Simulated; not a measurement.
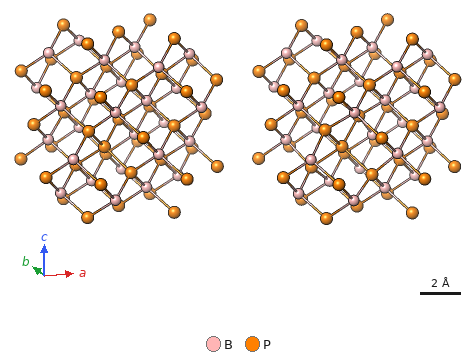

Two geometries of a defect cell of composition B31P33 (cell charge +3), drawn at one scale. One is the start of a relaxation, the other its converged end. A ball-and-stick model of the atoms within 5.8 Å of the atom that moves most (axes of the cell of the calculation (origin shifted)), seen slightly off an axis.

Computed with DFT, PBEsol, PAW, plane waves. Settings: plane-wave cutoff 420 eV; k-point mesh 1 × 1 × 1; mesh shifted by (0.25, 0.25, 0.25); collinear spin; atoms relaxed in a fixed cell; force threshold 0.03 eV/Å; at most 80 steps.

**Which one is relaxed?**

The right one is the relaxed one. The atoms of the start lie slightly off their symmetric places, so part of the fall in energy undoes that. After 4 geometry steps the energy has fallen by 2.843 eV per cell of the calculation. The largest force component goes from 4 to 0.0075 eV/Å. The largest move is that of a P atom, 0.23 Å along [1 1 1]. By element the largest moves are P 0.23 Å, B 0.09 Å. The lattice vectors keep their values. Among the contacts that change: P–P 1.943 → 2.158 Å, P–P 1.995 → 2.156 Å, B–P 2.027 → 1.946 Å, B–P 1.879 → 1.948 Å. Among the angles between lasting bonds that change: P–B–P 110.7° → 103.3°, P–B–P 110.5° → 103.8°, B–P–B 108.3° → 114.6°. Cost: 49 s on 7 threads of Arm Neoverse-V2, peak memory 1.9 GiB.

Limits of the set-up: the cell is charged, on a uniform background, and energies carry no finite-size correction.
